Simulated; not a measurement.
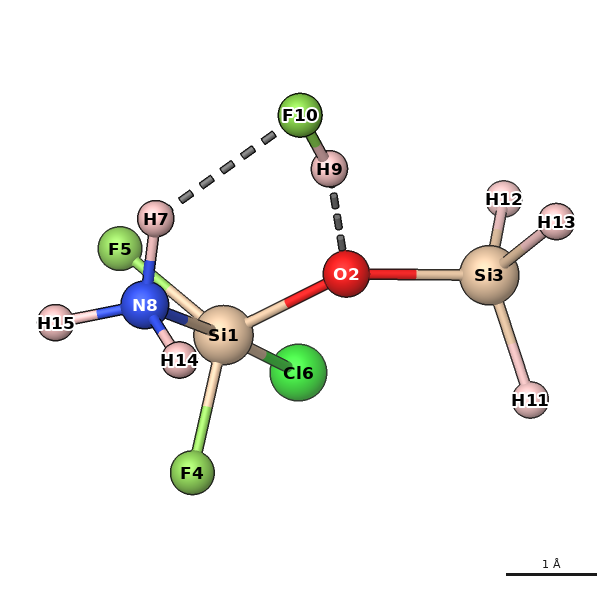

Broken lines mark hydrogen bonds. The geometry was computed by an optimisation with PBE0-D4/def2-TZVP.

Tabulate the hydrogen bonds (donors O, N, F, S, Cl) with their geometry.

```
    D–H···A  D–H (Å)  H···A (Å)  angle (°)            kind
N8–H7···F10     1.02       2.00        133  intermolecular
F10–H9···O2     0.95       1.63        166  intermolecular
```

The PBE0-D4/def2-TZVP run behind this (15 atoms in its input) took 83 s on one NVIDIA H100 GPU, with 4 threads of AMD EPYC 7R13. The host and GPU were shared with other jobs. The program was a development build.
